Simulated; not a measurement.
# Calculations on BSiH$_{6}$OCl

## 1. Relaxation

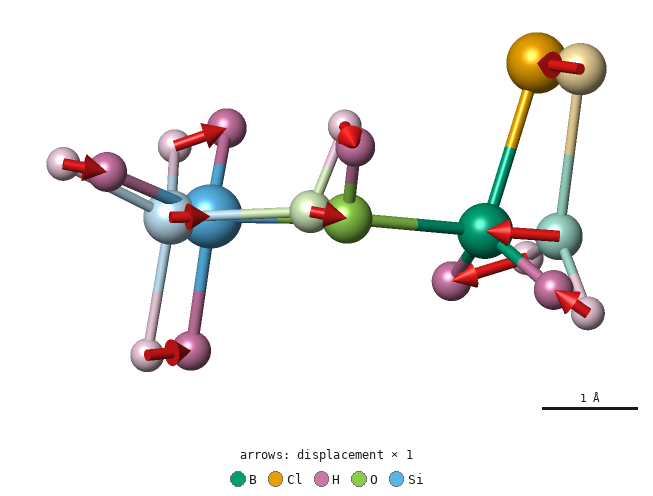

This is a relaxation of BSiH6OCl. The starting structure is drawn faded, the final one solid; red arrows show the displacements, at their true length. The two geometries are superimposed by the best rigid fit.

The picture is a ball-and-stick view, seen at a tilt.

The run was meant to prepare an end point of a later path (reaction) calculation, from a guessed geometry; whether the relaxed structure still is that end point isn't judged here.

All numbers below come from RKS revPBE/6-31G*. Set-up: no spin polarisation; force threshold 0.03 eV/Å; at most 50 steps.

What did the optimiser do to the structure, and how much energy did it gain?

Answer. An H atom moves most after the best rigid fit: 0.86 Å. Largest moves by element: H 0.86 Å, B 0.79 Å, Cl 0.70 Å, Si 0.44 Å, O 0.39 Å. Near-neighbour distances that change, for instance: B–Si 4.094 → 2.900 Å, B–O 2.794 → 1.685 Å, O–Si 1.694 → 1.758 Å, B–Cl 1.831 → 1.865 Å. New bonds form, among them: B–O (2.79 → 1.68 Å). Among the angles between lasting bonds that change: H–B–H 126.4° → 118.3°, O–Si–H 111.9° → 104.3°, Cl–B–H 116.7° → 112.9°. Among other motions, groups turn about O–Si by about 30°. The energy falls by 8.49 kcal/mol in 13 geometry steps. Largest force component: 0.88 eV/Å at the start, 0.022 eV/Å at the end.

Limits of the set-up: the start holds two separate molecules, 2.6 Å apart at their closest, whose relative position is a soft coordinate and is computed without a dispersion correction.

## 2. Relaxation

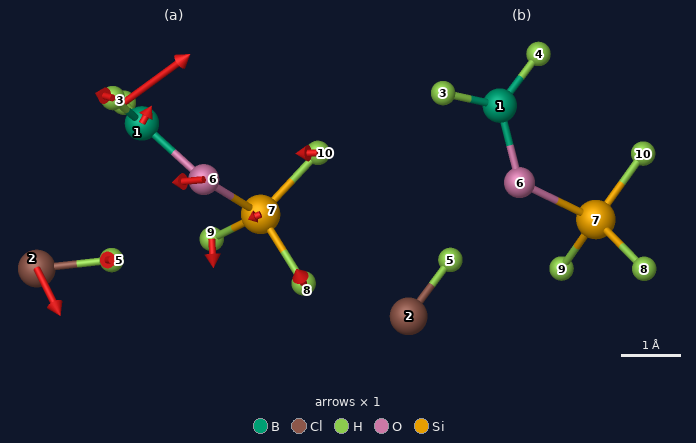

The structure of BSiH6OCl before (left) and after (right) a relaxation, at one scale. The red arrows give the displacements, at their true length.

The picture is a ball-and-stick view, seen at a tilt.

The run was meant to prepare an end point of a later path (reaction) calculation, from a guessed geometry; whether the relaxed structure still is that end point isn't judged here.

Theory: RKS revPBE/6-31G*. Set-up: no spin polarisation; force threshold 0.03 eV/Å; at most 50 steps.

Describe what moved and what it gained.

Answer. H4 moves most after the best rigid fit: 1.54 Å. By element the largest moves are H 1.54 Å, Cl 1.00 Å, O 0.68 Å, B 0.35 Å, Si 0.24 Å. Among the contacts that change: B1–O6 1.440 → 1.375 Å, O6–Si7 1.709 → 1.718 Å, Cl2–H5 1.316 → 1.312 Å. Bond angles that change, for instance: B1–O6–Si7 123.8° → 128.3°, O6–Si7–H9 111.3° → 107.5°. Among other motions, groups turn about O6–Si7 by about 70°. After 27 accepted moves (32 points after the start) the energy has fallen by 24.0 kJ/mol. Largest force component: 1.4 eV/Å at the start, 0.027 eV/Å at the end. The line search rejected the trial steps at points 9, 14, 17, 23, 29 of the run, counted from 0. The forces were under the threshold at step 27 (counted from 0), but the run went on from there. Cost: 37 s on 2 threads of Intel(R) Xeon(R) Platinum 8488C (Sapphire Rapids) (shared host), peak memory 0.17 GiB.

Limits of the set-up: the start holds two separate molecules, 2.3 Å apart at their closest, whose relative position is a soft coordinate and is computed without a dispersion correction.

## 3. Path

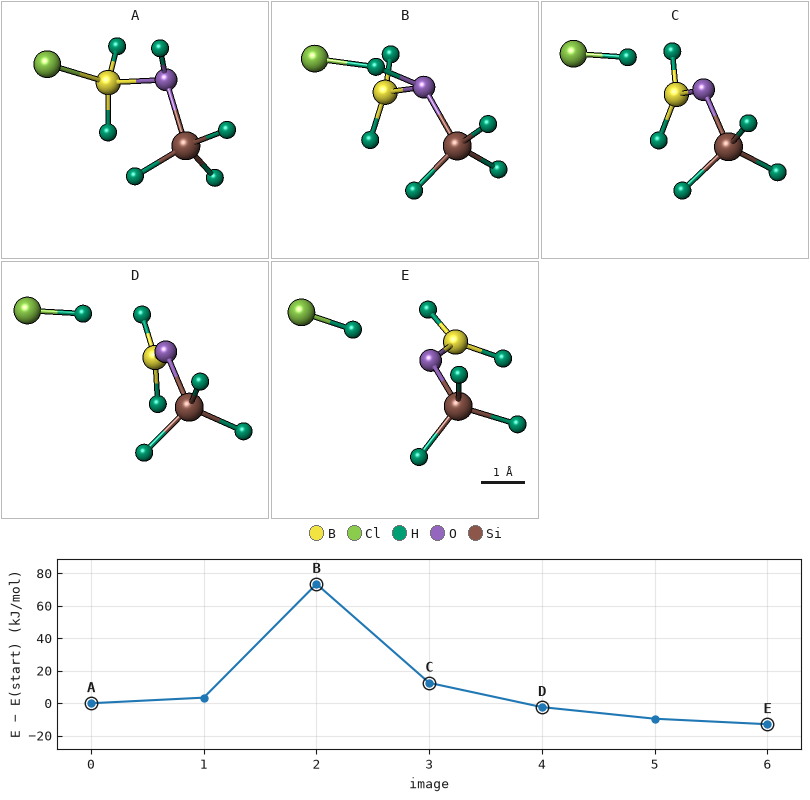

A search for the minimum-energy path of BSiH6OCl by the nudged elastic band. Images are numbered from 0 (start) to 6 (end). Frames A to E are images 0, 2, 3, 4, 6. Style: ball-and-stick. Shown from a free direction.

All numbers below come from RKS revPBE/6-31G* in the program. Set-up: 5 movable images; climbing image; force threshold 0.05 eV/Å; iteration limit 60; starting path through a guess of the saddle point.

Describe the mechanism and the energy profile.

Answer. Forward barrier 73.5 kJ/mol, backward barrier 86.4 kJ/mol, with image 2 at the top; the reaction energy is −12.9 kJ/mol. Breaking: B–Cl (1.87 → 4.10 Å), H–O (0.98 → 1.98 Å). Forming: Cl–H (2.71 → 1.31 Å). The band converged in 31 iterations. The largest component of the band force went from 7.2 to 0.042 eV/Å. The climbing image converged on the top of the path. Its vibrational analysis gives one imaginary mode (969i cm⁻¹), as a transition state must have.
